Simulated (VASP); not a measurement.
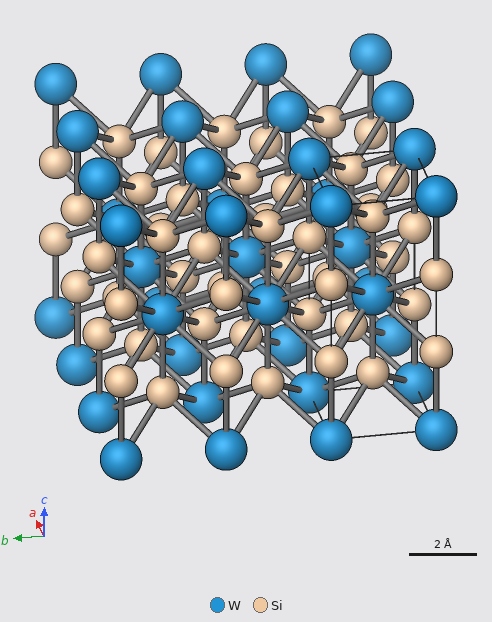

Fig. 1: The structure as given in the input (ball-and-stick view of the cell 2 times as large as that of the calculation, set on its symmetry axes, repeated 3 × 3 × 1, seen at an oblique angle).

## Potential calculation, with input and output: WSi₂

- system: WSi₂ (3 atoms in the cell)
- method: Kohn-Sham DFT of a periodic cell, PBE, VASP PAW PBE potentials, recommended, no spin polarisation (VASP 6.6.1)

The structure was built on a prototype by a generator; it need not be a known phase.

## INCAR
```
PREC = Accurate
ENCUT = 700
EDIFF = 1E-6
ISMEAR = 1
SIGMA = 0.1
LREAL = False
LASPH = True
NELM = 80
ALGO = Normal
ISIF = 2
LWAVE = False
LCHARG = True
GGA = PE
LVHAR = True
```

## KPOINTS
```
Automatic mesh
0
Gamma
  14 14 18
```

## POSCAR
```
Si2W                                    
1.0
   -1.6151028192      1.6151028192      3.9335891283
    1.6151028192     -1.6151028192      3.9335891283
    1.6151028192      1.6151028192     -3.9335891283
  W               Si            
     1     2
Direct
     0.0000000000000000    0.0000000000000000    0.0000000000000000
     0.3346185452288715    0.3346185452288715    0.0000000000000000
     0.6653814547711283    0.6653814547711283    0.0000000000000000
```

Machine: 1 thread of Intel Xeon (Granite Rapids), 64 GiB of memory available, shared host.

Launch command:
```bash
cat potpaw_PBE.64/W_sv/POTCAR potpaw_PBE.64/Si/POTCAR > POTCAR
mpirun -np 1 vasp_std > vasp.out
```

## OSZICAR
```
N       E                     dE             d eps       ncg     rms          rms(c)
DAV:   1     0.146659502293E+03    0.14666E+03   -0.13207E+04 27450   0.183E+03
DAV:   2    -0.204859667750E+02   -0.16715E+03   -0.16499E+03 30831   0.410E+02
DAV:   3    -0.256543509745E+02   -0.51684E+01   -0.50453E+01 37188   0.579E+01
DAV:   4    -0.256943150501E+02   -0.39964E-01   -0.39893E-01 30677   0.599E+00
DAV:   5    -0.256948194328E+02   -0.50438E-03   -0.50435E-03 37698   0.684E-01    0.246E+01
DAV:   6    -0.249192063474E+02    0.77561E+00   -0.47927E+00 33421   0.161E+01    0.830E+00
DAV:   7    -0.248384654205E+02    0.80741E-01   -0.32033E-01 30859   0.336E+00    0.448E+00
DAV:   8    -0.248157756824E+02    0.22690E-01   -0.48898E-02 35871   0.198E+00    0.304E-01
DAV:   9    -0.248153876245E+02    0.38806E-03   -0.13386E-03 32637   0.306E-01    0.180E-01
DAV:  10    -0.248153168836E+02    0.70741E-04   -0.33737E-04 34079   0.186E-01    0.343E-02
DAV:  11    -0.248153102654E+02    0.66182E-05   -0.39714E-05 34499   0.528E-02    0.141E-02
DAV:  12    -0.248153101541E+02    0.11132E-06   -0.17284E-06 23226   0.977E-03
   1 F= -.24815310E+02 E0= -.24815330E+02  d E =0.590397E-04
```

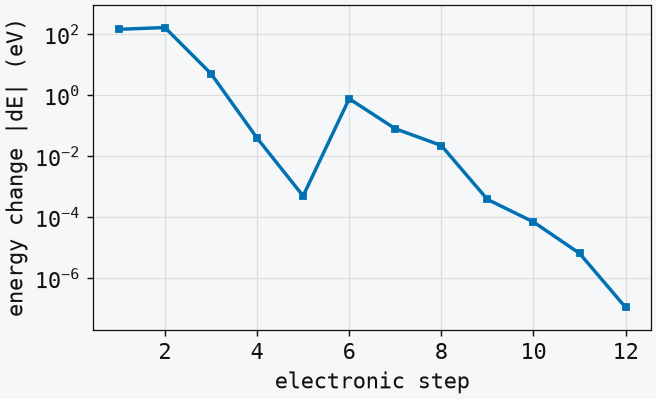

Fig. 2: Convergence of the self-consistent field: energy change |dE| against the electronic step. It takes 12 electronic steps. The density is held fixed in the first few steps, and dE rises again when its update begins.

## Parts of OUTCAR
```
PREC = Accurate
   ENCUT = 700
   EDIFF = 1E-6
   ISMEAR = 1
   LREAL = False
   LASPH = True
   NELM = 80
   ISIF = 2
   GGA = PE

 ion  position               nearest neighbor table
   1  0.000  0.000  0.000-   3 2.63   2 2.63   3 2.63   2 2.63   3 2.63   2 2.63   2 2.63   3 2.63
                             2 2.63   3 2.63
   2  0.335  0.335  0.000-   3 2.60   1 2.63   1 2.63   1 2.63   1 2.63   1 2.63   3 2.64   3 2.64
                             3 2.64   3 2.64
   3  0.665  0.665  0.000-   2 2.60   1 2.63   1 2.63   1 2.63   1 2.63   1 2.63   2 2.64   2 2.64
                             2 2.64   2 2.64

  LATTYP: Found a body centered tetragonal cell.
 ALAT       =     3.2302056384
 C/A-ratio  =     2.4355038463

  Lattice vectors:

 A1 = (  -1.6151028192,   1.6151028192,   3.9335891283)
 A2 = (   1.6151028192,  -1.6151028192,   3.9335891283)
 A3 = (   1.6151028192,   1.6151028192,  -3.9335891283)

Analysis of symmetry for initial positions (statically):
=====================================================================
 Subroutine PRICEL returns:
 Original cell was already a primitive cell.

 Routine SETGRP: Setting up the symmetry group for a
 body centered tetragonal supercell.

 Subroutine GETGRP returns: Found 16 space group operations
 (whereof 16 operations were pure point group operations)
 out of a pool of 16 trial point group operations.

The static configuration has the point symmetry D_4h.

Analysis of symmetry for dynamics (positions and initial velocities):
=====================================================================
 Subroutine PRICEL returns:
 Original cell was already a primitive cell.

 Routine SETGRP: Setting up the symmetry group for a
 body centered tetragonal supercell.

 Subroutine GETGRP returns: Found 16 space group operations
 (whereof 16 operations were pure point group operations)
 out of a pool of 16 trial point group operations.

The dynamic configuration has the point symmetry D_4h.

 Subroutine INISYM returns: Found 16 space group operations
 (whereof 16 operations are pure point group operations),
 and found     1 'primitive' translations

----------------------------------------------------------------------------------------

                                     Primitive cell

  volume of cell :      41.0440

  direct lattice vectors                    reciprocal lattice vectors
    -1.615102819  1.615102819  3.933589128     0.000000000  0.309577814  0.127110378
     1.615102819 -1.615102819  3.933589128     0.309577814  0.000000000  0.127110378
     1.615102819  1.615102819 -3.933589128     0.309577814  0.309577814  0.000000000

  length of vectors
     4.548652291  4.548652291  4.548652291     0.334657244  0.334657244  0.437809143

  position of ions in fractional coordinates (direct lattice)
     0.000000000  0.000000000  0.000000000
     0.334618545  0.334618545  0.000000000
     0.665381455  0.665381455  0.000000000

  ion indices of the primitive-cell ions
   primitive index   ion index
                 1           1
                 2           2
                 3           3

----------------------------------------------------------------------------------------

 KPOINTS: Automatic mesh

Automatic generation of k-mesh.
 Grid dimensions read from file:
 generate k-points for:   14   14   18

 Generating k-lattice:

  Cartesian coordinates                     Fractional coordinates (reciprocal lattice)
     0.000000000  0.022112701  0.009079313     0.071428571  0.000000000  0.000000000
     0.022112701  0.000000000  0.009079313     0.000000000  0.071428571  0.000000000
     0.017198767  0.017198767  0.000000000     0.000000000  0.000000000  0.055555556

  Length of vectors
     0.023904089  0.023904089  0.024322730

  Shift w.r.t. Gamma in fractional coordinates (k-lattice)
     0.000000000  0.000000000  0.000000000

 -----------------------------------------------------------------------------
|                                                                             |
|           W    W    AA    RRRRR   N    N  II  N    N   GGGG   !!!           |
|           W    W   A  A   R    R  NN   N  II  NN   N  G    G  !!!           |
|           W    W  A    A  R    R  N N  N  II  N N  N  G       !!!           |
|           W WW W  AAAAAA  RRRRR   N  N N  II  N  N N  G  GGG   !            |
|           WW  WW  A    A  R   R   N   NN  II  N   NN  G    G                |
|           W    W  A    A  R    R  N    N  II  N    N   GGGG   !!!           |
|                                                                             |
|     Your reciprocal lattice and k-lattice belong to different lattice       |
|     classes:                                                                |
|                                                                             |
|        The reciprocal lattice is body-centered tetragonal,                  |
|        whereas your k-lattice is base-centered monoclinic.                  |
|                                                                             |
|     Results are often still useful ...                                      |
|                                                                             |
 -----------------------------------------------------------------------------

 WARNING: IBZKPT: internal override: KBLOWUP is changed to .FALSE.
      ... skipping the blow-up phase ...

 Subroutine IBZKPT returns following result:
 ===========================================

 Found    915 irreducible k-points:

 Following reciprocal coordinates:
            Coordinates               Weight
  0.000000  0.000000  0.000000      1.000000
  0.071429  0.000000 -0.000000      4.000000
  0.142857  0.000000  0.000000      4.000000
  0.214286  0.000000  0.000000      4.000000
  0.285714  0.000000 -0.000000      4.000000
  0.357143  0.000000  0.000000      4.000000
  0.428571  0.000000  0.000000      4.000000
  0.500000 -0.000000  0.000000      4.000000
  0.071429  0.071429 -0.000000      2.000000
  0.142857  0.071429 -0.000000      4.000000
  0.214286  0.071429  0.000000      4.000000
  0.285714  0.071429 -0.000000      4.000000
  0.357143  0.071429  0.000000      4.000000
  0.428571  0.071429  0.000000      8.000000
  0.500000  0.071429  0.000000      8.000000
 -0.428571  0.071429  0.000000      4.000000
 -0.357143  0.071429  0.000000      4.000000
 -0.285714  0.071429  0.000000      4.000000
 -0.214286  0.071429  0.000000      4.000000
 -0.142857  0.071429  0.000000      4.000000
 -0.071429  0.071429  0.000000      2.000000
  0.142857  0.142857  0.000000      2.000000
  0.214286  0.142857 -0.000000      4.000000
  0.285714  0.142857 -0.000000      4.000000
 [... further k-points ...]
   k-points           NKPTS =    915   k-points in BZ     NKDIM =    915   number of bands    NBANDS=     15
   number of dos      NEDOS =    301   number of ions     NIONS =      3
   total plane-waves  NPLWV =  64000
   dimension x,y,z NGX =    40 NGY =   40 NGZ =   40
   dimension x,y,z NGXF=    80 NGYF=   80 NGZF=   80
   ions per type =               1   2
   NGX,Y,Z   is equivalent  to a cutoff of  14.62, 14.62, 14.62 a.u.
   NGXF,Y,Z  is equivalent  to a cutoff of  29.24, 29.24, 29.24 a.u.
 SYSTEM =  unknown system
   PREC   = accura    normal or accurate (medium, high low for compatibility)
   ISTART =      0    job   : 0-new  1-cont  2-samecut
   ICHARG =      2    charge: 1-file 2-atom 10-const
   ISPIN  =      1    spin polarized calculation?
   LNONCOLLINEAR =      F non collinear calculations
   LSORBIT =      F    spin-orbit coupling
   LASPH  =      T    aspherical Exc in radial PAW
   ENCUT  =  700.0 eV  51.45 Ry    7.17 a.u.   9.81  9.81  9.81*2*pi/ulx,y,z
   NELM   =     80;   NELMIN=  2; NELMDL= -5     # of ELM steps
   EDIFF  = 0.1E-05   stopping-criterion for ELM
   LREAL  =      F    real-space projection
   EDIFFG = 0.1E-04   stopping-criterion for IOM
   NSW    =      0    number of steps for IOM
   IBRION =     -1    ionic relax: 0-MD 1-quasi-New 2-CG
   NFREE  =      0    steps in history (QN), initial steepest desc. (CG)
   ISIF   =      2    stress and relaxation
   ISYM   =      2    0-nonsym 1-usesym 2-fastsym
   POTIM  = 0.5000    time-step for ionic-motion
   TEBEG  =    0.0;   TEEND  =   0.0 temperature during run
   PSTRESS=    0.0 pullay stress
   NELECT =      22.0000    total number of electrons
   NUPDOWN=      -1.0000    fix difference up-down
   EMIN   =  10.00;   EMAX   =-10.00  energy-range for DOS
   EFERMI =   0.00;   METHOD = LEGACY
   ISMEAR =     1;   SIGMA  =   0.10  broadening in eV -4-tet -1-fermi 0-gaus
   EFERMI_NEDOS =   21; number of points for ismear=-14 and -15
   IALGO  =     38    algorithm
   IMIX   =      4    mixing-type and parameters
     AMIX     =   0.40;   BMIX     =  1.00
     AMIX_MAG =   1.60;   BMIX_MAG =  1.00
  volume/ion in A,a.u.               =      13.68        92.33
  Fermi-wavevector in a.u.,A,eV,Ry     =   1.329840  2.513033 24.061543  1.768474
  Thomas-Fermi vector in A             =   2.458972
   LORBIT       =      0    0 simple, 1 ext, 2 COOP (PROOUT), +10 PAW based schemes
   GGA     = PE    functional components
   LHFCALC =     F    Hartree Fock is set to
   AEXX    =    0.0000 exact exchange contribution
   IVDW    =     0    specifies the selected vdW correction
   LEPSILON=     F    determine dielectric tensor
   LRPA    =     F    only Hartree local field effects (RPA)
 non-spin polarized calculation
 Methfessel and Paxton  Order N= 1 SIGMA  =   0.10
  energy-cutoff  :      700.00
  volume of cell :       41.04
 maximum number of plane-waves:      1748
   NGX = 19   NGY = 19   NGZ = 19

 number of electron      22.0000000 magnetization

 Free energy of the ion-electron system (eV)
  ---------------------------------------------------
  ext. energy  EPLUGINS =         0.00000000
  ---------------------------------------------------
  free energy    TOTEN  =       -24.81531015 eV

  energy without entropy =      -24.81536919  energy(sigma->0) =      -24.81532983

 E-fermi :  11.7209     XC(G=0): -12.4573     alpha+bet :-18.7252

 val. band max:       11.7112847672   @ k =   0.4286   0.4286   0.4444
 cond. band min:      11.7264334837   @ k =  -0.3571   0.4286   0.3889
 fundamental gap:      0.0151487165
 Fermi energy:        11.7209099744

 k-point     1 :       0.0000    0.0000    0.0000
  band No.  band energies     occupation
      1     -62.1377      2.00000
      2     -26.3842      2.00000
      3     -26.3712      2.00000
      4     -26.3712      2.00000
      5      -2.2071      2.00000
      6       4.9925      2.00000
      7       7.9913      2.00000
      8       8.5009      2.00000
      9       8.9426      2.00000
     10       8.9426      2.00000
     11      12.3474     -0.00000
     12      14.3906      0.00000
     13      14.7302      0.00000
     14      14.7731      0.00000
     15      14.7731      0.00000

 k-point     2 :       0.0714    0.0000   -0.0000
  band No.  band energies     occupation
      1     -62.1374      2.00000
      2     -26.3835      2.00000
      3     -26.3814      2.00000
      4     -26.3702      2.00000
      5      -2.1109      2.00000
      6       4.9968      2.00000
      7       7.7083      2.00000
      8       8.5008      2.00000
      9       9.0075      2.00000
     10       9.0559      2.00000
     11      11.9633     -0.00323
     12      14.1245      0.00000
     13      14.4215      0.00000
     14      15.0120      0.00000
     15      15.2139      0.00000

 k-point     3 :       0.1429    0.0000    0.0000
  band No.  band energies     occupation
      1     -62.1364      2.00000
      2     -26.4101      2.00000
      3     -26.3813      2.00000
      4     -26.3676      2.00000
      5      -1.8258      2.00000
      6       4.9820      2.00000
      7       7.1374      2.00000
      8       8.4381      2.00000
      9       9.1943      2.00000
     10       9.2222      2.00000
     11      11.2546      2.00000
     12      13.4636     -0.00000
     13      14.0117      0.00000
     14      15.6764      0.00000
     15      15.9421      0.00000

 k-point     4 :       0.2143    0.0000    0.0000
  band No.  band energies     occupation
      1     -62.1350      2.00000
      2     -26.4513      2.00000
      3     -26.3782      2.00000
      4     -26.3639      2.00000
      5      -1.3619      2.00000
      6       4.8432      2.00000
      7       6.5950      2.00000
      8       8.1854      2.00000
      9       9.3228      2.00000
     10       9.4596      2.00000
     11      10.6131      2.00000
     12      13.0146     -0.00000
     13      13.8397      0.00000
     14      16.1561      0.00000
     15      16.1994      0.00000

 k-point     5 :       0.2857    0.0000   -0.0000
  band No.  band energies     occupation
      1     -62.1335      2.00000
      2     -26.4966      2.00000
      3     -26.3747      2.00000
      4     -26.3597      2.00000
      5      -0.7355      2.00000
      6       4.4169      2.00000
      7       6.2914      2.00000
      8       7.7215      2.00000
      9       9.3202      2.00000
     10       9.5624      2.00000
     11      10.3620      2.00000
     12      13.0629     -0.00000
     13      13.9844      0.00000
     14      15.8569      0.00000
     15      16.2962      0.00000

 [... the levels of 18 k-points are left out ...]

 k-point    24 :       0.2857    0.1429   -0.0000
  band No.  band energies     occupation
      1     -62.1322      2.00000
      2     -26.4920      2.00000
      3     -26.3975      2.00000
      4     -26.3726      2.00000
      5      -0.2109      2.00000
      6       4.0624      2.00000
      7       6.2503      2.00000
      8       7.9459      2.00000
      9       8.8451      2.00000
     10       9.2792      2.00000
     11       9.8647      2.00000
     12      13.7035     -0.00000
     13      14.1760      0.00000
     14      15.4765      0.00000
     15      16.3241      0.00000

 [... further k-points ...]

------------------------ aborting loop because EDIFF is reached ----------------------------------------

  FORCE on cell =-STRESS in cart. coord.  units (eV):
  Direction    XX          YY          ZZ          XY          YZ          ZX
  --------------------------------------------------------------------------------------
  -------------------------------------------------------------------------------------
  Total       -0.0069507     -0.0069507     -0.0122656      0.0000000     -0.0000000      0.0000000
  in kB       -0.2713234     -0.2713234     -0.4787969      0.0000000     -0.0000000      0.0000000
  external PRESSURE =      -0.3404812 kB  Pullay stress =       0.0000000 kB

 VOLUME and BASIS-vectors are now :
 -----------------------------------------------------------------------------
  energy-cutoff  :      700.00
  volume of cell :       41.04
      direct lattice vectors                 reciprocal lattice vectors
    -1.615102819  1.615102819  3.933589128     0.000000000  0.309577814  0.127110378
     1.615102819 -1.615102819  3.933589128     0.309577814  0.000000000  0.127110378
     1.615102819  1.615102819 -3.933589128     0.309577814  0.309577814  0.000000000

 POSITION                                       TOTAL-FORCE (eV/Angst)
 -----------------------------------------------------------------------------------
      0.00000      0.00000      0.00000         0.000000      0.000000      0.000000
      0.00000      0.00000      2.63250         0.000000      0.000000     -0.003277
      0.00000      0.00000      5.23467        -0.000000     -0.000000      0.003277
 -----------------------------------------------------------------------------------
    total drift:                                0.000000      0.000000      0.000000

  FREE ENERGIE OF THE ION-ELECTRON SYSTEM (eV)
  ---------------------------------------------------
  free  energy   TOTEN  =       -24.8153101541 eV

  energy  without entropy=      -24.8153691938  energy(sigma->0) =      -24.81532983
```

## CONTCAR
```
Si2W
   1.00000000000000
    -1.6151028192000001    1.6151028192000001    3.9335891283000000
     1.6151028192000001   -1.6151028192000001    3.9335891283000000
     1.6151028192000001    1.6151028192000001   -3.9335891283000000
  W               Si
     1     2
Direct
     0.0000000000000000    0.0000000000000000    0.0000000000000000
     0.3346185452288708    0.3346185452288708    0.0000000000000000
     0.6653814547711292    0.6653814547711292    0.0000000000000000

  0.00000000E+00  0.00000000E+00  0.00000000E+00
  0.00000000E+00  0.00000000E+00  0.00000000E+00
  0.00000000E+00  0.00000000E+00  0.00000000E+00
```

## Key numbers

| quantity | value |
| --- | --- |
| outcome | converged |
| space group (tolerance 0.01 Å) | I4/mmm (139) |
| electrons treated | 22 |
| free energy | −24.8153 eV |
| Fermi energy of the self-consistent step | 11.721 eV |
| gap on the k-point mesh | none (metallic) |
| pressure | −0.03 GPa |
| largest force (length of the vector) | 0.003 eV/Å |
| wall time | 6 min |
| peak memory | 0.96 GiB |

## Notes

Spin–orbit coupling is left out, which matters for W.
